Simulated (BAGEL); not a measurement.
# C3H6S (thietane): HF/STO-3G (density fitting with cc-pvqz-jkfit)

What is the vertical singlet–triplet gap of C3H6S (thietane) at HF/STO-3G (density fitting with cc-pvqz-jkfit)? 

The results are computed with BAGEL 1.2.2.

### Step 1. The molecule

The species is C3H6S (10 atoms), meant as a singlet with charge 0. SMILES: `C1CSC1`. Geometry: relaxed at PBE0-D4/def2-TZVP.

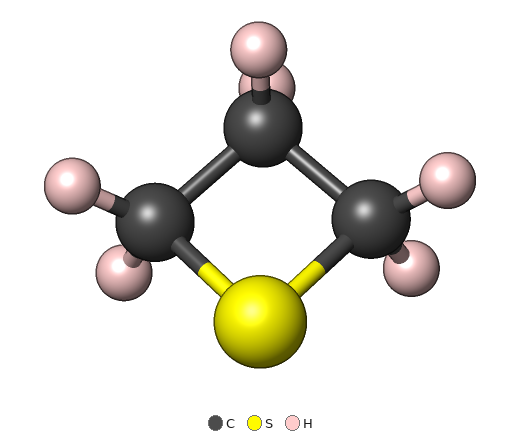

The structure, seen from a chosen angle (carbon dark grey, sulfur yellow, hydrogen pink).

### Step 2. A single-point energy at HF/STO-3G (density fitting with cc-pvqz-jkfit)

Input file job.json:

```json
{ "bagel" : [

{
  "title" : "molecule",
  "basis" : "sto-3g",
  "df_basis" : "cc-pvqz-jkfit",
  "angstrom" : true,
  "geometry" : [
    { "atom" : "C", "xyz" : [      -0.553650,       0.401340,      -0.248380 ] },
    { "atom" : "C", "xyz" : [      -0.269940,      -1.103970,      -0.307740 ] },
    { "atom" : "S", "xyz" : [       0.943050,      -0.957110,       1.055030 ] },
    { "atom" : "C", "xyz" : [       0.727570,       0.775450,       0.505620 ] },
    { "atom" : "H", "xyz" : [      -0.696780,       0.894710,      -1.212880 ] },
    { "atom" : "H", "xyz" : [      -1.428770,       0.596740,       0.373390 ] },
    { "atom" : "H", "xyz" : [       0.217860,      -1.417360,      -1.232630 ] },
    { "atom" : "H", "xyz" : [      -1.107750,      -1.767310,      -0.096730 ] },
    { "atom" : "H", "xyz" : [       0.624440,       1.496320,       1.315660 ] },
    { "atom" : "H", "xyz" : [       1.543970,       1.081200,      -0.151340 ] }
  ]
},

{ "title" : "hf" },

{ "title" : "print", "file" : "orbitals.molden", "orbitals" : true }

]}
```

Command:

```sh
$ BAGEL_NUM_THREADS=1 BAGEL job.json > job.out
```

The program printed:

```text
* using 1 threads per process

  ===============================================================
  ===============================================================

  *** Geometry ***

  { "atom" : "C", "xyz" : [     -1.046247,      0.758423,     -0.469370 ] },
  { "atom" : "C", "xyz" : [     -0.510113,     -2.086201,     -0.581544 ] },
  { "atom" : "S", "xyz" : [      1.782106,     -1.808676,      1.993718 ] },
  { "atom" : "C", "xyz" : [      1.374908,      1.465388,      0.955483 ] },
  { "atom" : "H", "xyz" : [     -1.316723,      1.690757,     -2.292011 ] },
  { "atom" : "H", "xyz" : [     -2.699984,      1.127675,      0.705605 ] },
  { "atom" : "H", "xyz" : [      0.411696,     -2.678422,     -2.329333 ] },
  { "atom" : "H", "xyz" : [     -2.093344,     -3.339732,     -0.182793 ] },
  { "atom" : "H", "xyz" : [      1.180021,      2.827635,      2.486237 ] },
  { "atom" : "H", "xyz" : [      2.917680,      2.043172,     -0.285991 ] },

  Number of auxiliary basis functions:      772

  Since a DF basis is specified, we compute 2- and 3-index integrals:
    o Being stored without compression. Storage requirement is 0.006 GB

  Number of basis functions:       30
  Number of electrons      :       40

    * METHOD: MOLECULE                             0.90

  *** RHF ***

  === Nuclear Repulsion ===
   165.2186187261

      * DIIS with orbital gradients will be used.

  === RHF iteration (sto-3g) ===
      0       -508.82209823          0.01229492           0.06
      1       -508.87440656          0.00405694           0.05
      2       -508.87921447          0.00081178           0.05
      3       -508.87952754          0.00007353           0.05
      4       -508.87953025          0.00001990           0.05
      5       -508.87953053          0.00000472           0.05
      6       -508.87953055          0.00000061           0.05
      7       -508.87953055          0.00000009           0.05
      8       -508.87953055          0.00000002           0.05
      9       -508.87953055          0.00000001           0.05
    * SCF iteration converged.

    * Permanent dipole moment:
           (    0.183187,    -0.191748,     0.218416) a.u.

    * METHOD: HF                                   0.68

    * METHOD: PRINT                                0.00

  ===============================================================
```

It took 1.8 s on 1 thread of Arm Neoverse N1, shared host; peak memory 0.082 GiB.

### Step 3. The triplet, same level

Input file hf.json:

```json
{ "bagel" : [

{
  "title" : "molecule",
  "basis" : "sto-3g",
  "df_basis" : "cc-pvqz-jkfit",
  "angstrom" : "true",
  "geometry" : [
    { "atom" : "C", "xyz" : [      -0.553650,       0.401340,      -0.248380 ] },
    { "atom" : "C", "xyz" : [      -0.269940,      -1.103970,      -0.307740 ] },
    { "atom" : "S", "xyz" : [       0.943050,      -0.957110,       1.055030 ] },
    { "atom" : "C", "xyz" : [       0.727570,       0.775450,       0.505620 ] },
    { "atom" : "H", "xyz" : [      -0.696780,       0.894710,      -1.212880 ] },
    { "atom" : "H", "xyz" : [      -1.428770,       0.596740,       0.373390 ] },
    { "atom" : "H", "xyz" : [       0.217860,      -1.417360,      -1.232630 ] },
    { "atom" : "H", "xyz" : [      -1.107750,      -1.767310,      -0.096730 ] },
    { "atom" : "H", "xyz" : [       0.624440,       1.496320,       1.315660 ] },
    { "atom" : "H", "xyz" : [       1.543970,       1.081200,      -0.151340 ] }
  ]
},

{ "title" : "uhf", "nopen" : 2 },

{ "title" : "print", "file" : "orbitals.molden", "orbitals" : "true" }

]}
```

Command:

```sh
$ BAGEL_NUM_THREADS=1 BAGEL hf.json > hf.out
```

The program printed:

```text
* using 1 threads per process

  ===============================================================
  ===============================================================

  *** Geometry ***

  { "atom" : "C", "xyz" : [     -1.046247,      0.758423,     -0.469370 ] },
  { "atom" : "C", "xyz" : [     -0.510113,     -2.086201,     -0.581544 ] },
  { "atom" : "S", "xyz" : [      1.782106,     -1.808676,      1.993718 ] },
  { "atom" : "C", "xyz" : [      1.374908,      1.465388,      0.955483 ] },
  { "atom" : "H", "xyz" : [     -1.316723,      1.690757,     -2.292011 ] },
  { "atom" : "H", "xyz" : [     -2.699984,      1.127675,      0.705605 ] },
  { "atom" : "H", "xyz" : [      0.411696,     -2.678422,     -2.329333 ] },
  { "atom" : "H", "xyz" : [     -2.093344,     -3.339732,     -0.182793 ] },
  { "atom" : "H", "xyz" : [      1.180021,      2.827635,      2.486237 ] },
  { "atom" : "H", "xyz" : [      2.917680,      2.043172,     -0.285991 ] },

  Number of auxiliary basis functions:      772

  Since a DF basis is specified, we compute 2- and 3-index integrals:
    o Being stored without compression. Storage requirement is 0.006 GB

  Number of basis functions:       30
  Number of electrons      :       40

    * METHOD: MOLECULE                             0.91

  *** Open-shell HF ***

  === Nuclear Repulsion ===
   165.2186187261

      * DIIS with orbital gradients will be used.

  === UHF iteration (sto-3g) ===
      0       -508.61669385          0.01628940           0.11
      1       -508.65720979          0.00482659           0.11
      2       -508.66125949          0.00145873           0.11
      3       -508.66201687          0.00046996           0.11
      4       -508.66220012          0.00023081           0.11
      5       -508.66230203          0.00011993           0.11
      6       -508.66233134          0.00003368           0.11
      7       -508.66233205          0.00001653           0.11
      8       -508.66233236          0.00001125           0.11
      9       -508.66233270          0.00000232           0.11
     10       -508.66233271          0.00000068           0.11
     11       -508.66233272          0.00000029           0.11
     12       -508.66233272          0.00000013           0.11
     13       -508.66233272          0.00000006           0.11
     14       -508.66233272          0.00000004           0.11
     15       -508.66233272          0.00000002           0.11
     16       -508.66233272          0.00000001           0.11
     17       -508.66233272          0.00000001           0.11
     18       -508.66233272          0.00000001           0.11
    * SCF iteration converged.

    * S^2 (UHF) is 2.0206

    * Permanent dipole moment:
           (   -0.160921,     0.138429,    -0.122603) a.u.

    * METHOD: UHF                                  2.30

    * METHOD: PRINT                                0.01

  ===============================================================
```

It took 3.6 s on 1 thread of Arm Neoverse N1, shared host; peak memory 0.082 GiB.

### Step 4. Outcome

Level: HF/STO-3G (density fitting with cc-pvqz-jkfit).

| quantity | value |
| --- | --- |
| singlet: total energy | -508.87953 Eh |
| singlet: dipole moment | 0.87 D |
| singlet: HOMO energy | -6.64 eV |
| singlet: LUMO energy | 10.73 eV |
| singlet: HOMO–LUMO gap | 17.38 eV |
| triplet: total energy | -508.66233 Eh |
| triplet: dipole moment | 0.62 D |
| triplet: ⟨S²⟩ | 2.021 |
| vertical energy of the triplet above the singlet | 5.910 eV |

In words: At this shape the triplet lies 5.91 eV (136 kcal/mol) above the singlet. In a minimal basis such a difference can be off by several eV, whatever the method.
